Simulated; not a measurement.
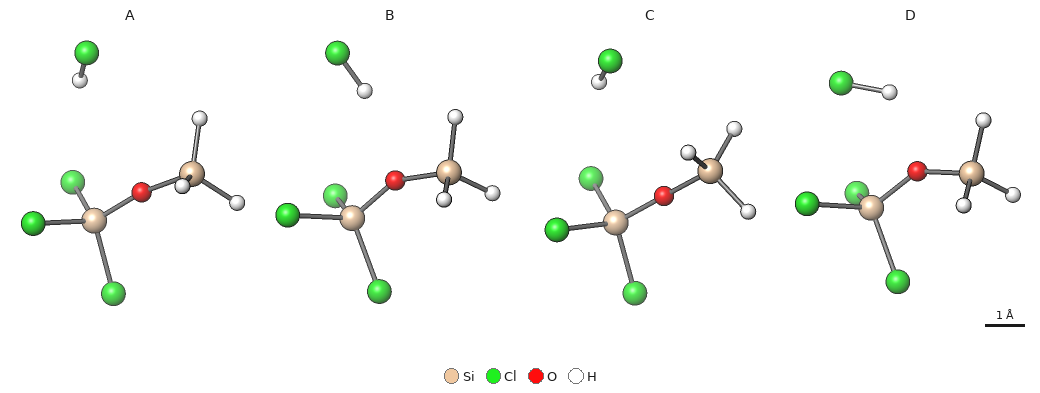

4 geometries from one relaxation of Si2H4OCl4, in shuffled order. Style: ball-and-stick. Shown at a tilt.

The run was meant to prepare an end point of a later path (reaction) calculation, from a guessed geometry; whether the relaxed structure still is that end point isn't judged here.

Computed with an electronic-structure code, RHF/def2-SVP. (no spin polarisation; force threshold 0.03 eV/Å; at most 50 steps)

> Put them in the order of the run, from the start to the converged end.

D, B, A, C. They are steps 0, 11, 27, 43, at +0.344 eV, +0.071 eV, +0.027 eV relative to the last. The largest move after the best rigid fit is that of an H atom, 1.44 Å. Largest moves by element: H 1.44 Å, Cl 1.30 Å, O 0.67 Å, Si 0.41 Å. Some distances before and after: O–Si 1.647 → 1.593 Å, Cl–H 1.319 → 1.274 Å, Cl–Si 2.030 → 2.054 Å, Cl–Si 2.058 → 2.041 Å. Bond angles that change, for instance: Si–O–Si 142.1° → 171.2°, Cl–Si–O 106.0° → 110.5°, Cl–Si–Cl 112.6° → 108.4°. The energy falls by 0.344 eV in 37 accepted moves (43 points after the start). Largest force component: 1.1 eV/Å at the start, 0.025 eV/Å at the end. The line search rejected the trial steps at points 5, 8, 13, 16, 20, 32 of the run, counted from 0. The forces were under the threshold at step 9 (counted from 0), but the run went on from there.

Limits of the set-up: the start holds two separate molecules, 2.2 Å apart at their closest, whose relative position is a soft coordinate and is computed without a dispersion correction; Hartree-Fock leaves out electron correlation.

The run behind this (11 atoms in its input) took 66 s of wall time on 4 threads of Arm Neoverse V2, with a peak memory of 0.43 GiB. Launch command: `dft run input.yaml --threads 4 --pin off --max-ram 5120MiB --backend cpu --events-out ev --progress --plain --runs-dir out`. The host was shared, and the program was a development build.
